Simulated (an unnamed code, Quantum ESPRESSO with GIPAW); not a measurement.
# The ²⁹Si spectrum of Zn₅Si₇O₁₉ glass and what it is made of

Silicate glass of composition Zn₅Si₇O₁₉, as a cell of 31 atoms that classical molecular dynamics quenched from the melt and PBE relaxed. GIPAW shieldings (PBE, Quantum ESPRESSO) of its 7 Si atoms became shifts by a line fitted to 11 measured values of crystals (zero: tetramethylsilane), with a scatter of 1.4 ppm. The spectrum is drawn for fast spinning at 14.1 T, each atom's line broadened by 4 ppm. The legend counts the atoms of each kind, Qⁿ having n bridging oxygens.

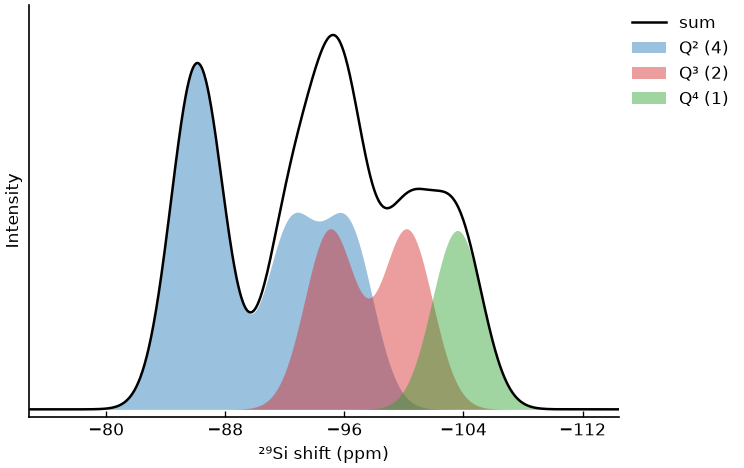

On average the isotropic shift is −90.2 ppm for Q², −97.6 ppm for Q³ and −103.6 ppm for Q⁴ (one atom). Each atom has its own shift. A real glass has so many that they merge into a smooth band; with 7 atoms single humps mean little. The cell is small and was quenched fast, so it shows how the kinds of atom differ, not how many of each a real glass holds.

Unless a measurement is named, the values are calculated.

Wall times in the study that this comes from, which may hold more runs than are used here (PBE, Zn5Si7O19, 31 atoms, k-mesh 2×2×2), on shared hosts:

| program | run | cutoff | hardware | wall time |
| --- | --- | --- | --- | --- |
| unnamed code | cell relaxation | 420 eV | 4 threads of Arm Neoverse V1 | 2.3 min |
| unnamed code | SCF and fields at the nuclei | 420 eV | 4 threads of Arm Neoverse V1 | 17 s |

Each time is that of one step. Some steps read the files of earlier runs, which need not all be listed here.

[This study's Quantum ESPRESSO runs used a patched development version (8.0dev).]
